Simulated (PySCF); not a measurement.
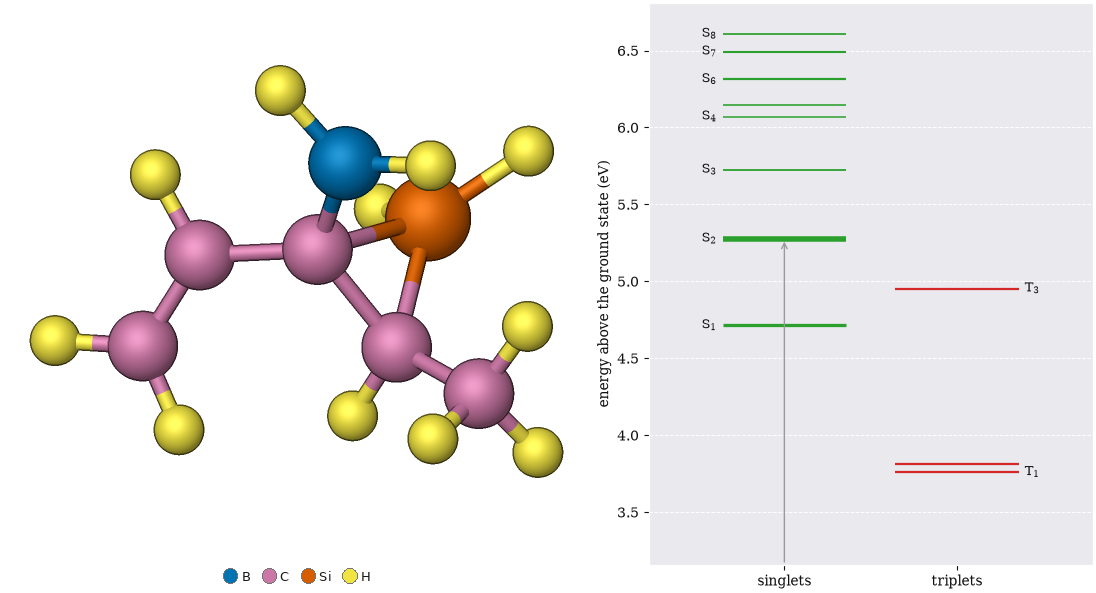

State diagram of C₅H₁₁BSi, SMILES B[C@@]1(C=C)[SiH2][C@H]1C. Vertical TDDFT excitations, PBE0/def2-SVPD in PySCF 2.14.0, at a GFN2-xTB geometry (no frequency check), gas phase. Triplets in the Tamm-Dancoff approximation; only the lowest 8 singlets and 3 triplets were computed. Thicker singlet lines are brighter; the arrow marks the brightest. S0, at zero, lies below the range drawn.

### What character does the calculation give T1?

Mainly HOMO → LUMO (89 %) (T2 lies within 0.06 eV, too close to order).

### What is the vertical gap between S1 and T1?

0.96 eV: S1 at 4.71 eV, T1 at 3.76 eV.

### How many of the triplet levels drawn lie below S1?

2 of 3 (T1 3.76 eV, T2 3.82 eV, T3 4.95 eV; S1 4.71 eV).

Note: states above the negative HOMO energy depend on the basis; the tight-binding geometry is rougher than a DFT one and adds to the error; one conformer of a flexible molecule; core orbitals are frozen in the response.

The TDDFT PBE0/def2-SVPD run behind this (18 atoms in its input) took 77 s of wall time on one thread of Arm Neoverse N1, with a peak memory of 0.87 GiB. The host was shared with other jobs, which can slow a run.
